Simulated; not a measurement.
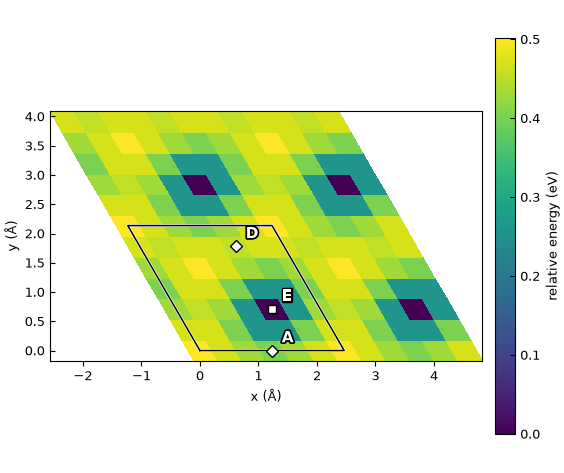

W on a two-dimensional sheet of C of the honeycomb type (8 atoms of substrate and one adsorbate in a 2 × 2 cell). 
- W is moved over the surface cell; relaxed at each place: the height of the adsorbate's atoms; substrate rigid; the origin of the map has the adsorbate above C1.
- Places are given modulo a cell vector. The map is drawn in real space over the plane of the surface.
- The grid has 6 × 6 points; 7 points were computed and 29 follow by symmetry.
- Places are given in fractions of the 1 × 1 surface cell.
- Energies are in eV, from the lowest grid point.
- The magnetic moment jumps between some neighbouring points.
- Computed with DFT PBE+D3(BJ), scalar-relativistic, plane waves, PAW. Settings: cutoff 420 eV, k-mesh 6×6×1, gaussian smearing 0.1 eV, spin-polarised.

The picture shows one coloured cell a grid point, the outline of one cell of the 2 × 2 shown, lettered points.

Q: Rank the lettered points by energy, lowest first.

A: E (0.000 eV), A (0.402 eV), D (0.453 eV).

PAW datasets: the set soft_1.

Timing: the run behind this (9 atoms in its input) took 6 min of wall time on one thread of Intel Xeon 6975P-C (Granite Rapids). Launch command: `dft run input.yaml --threads 1 --pin off --max-ram 3072MiB --backend cpu --events-out ev --progress --plain --runs-dir out`. The host was shared with other jobs. The program was a development build.
